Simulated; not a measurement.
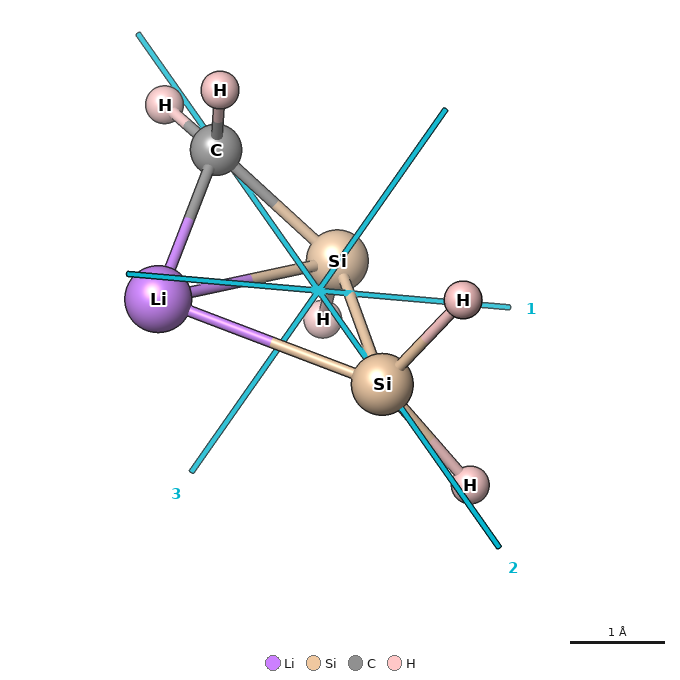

The three principal axes of inertia are drawn and numbered. Atoms fade into the background with distance from the viewer. Computed geometry: PBE-D4/def2-SVP optimisation. No frequency run is at hand to confirm it as a minimum. Masses are those of the most abundant isotopes; constants are for the rigid equilibrium geometry.

> Which line is the a axis (least moment of inertia), which b and which c?

a is line 2, b is line 1, c is line 3; the moments are 54.1, 151, 187 u Å².

> Classify the rotor and give the rotational constants (cm⁻¹).

An asymmetric top (C1): A = 0.312, B = 0.112, C = 0.0902 cm⁻¹. Ray's parameter κ is −0.81, nearer the prolate limit.

Run time: the calculation behind this (9 atoms in its input) needed 57 s of wall time on 2 threads of Arm Neoverse V1. The host was shared, and the program was a development build.
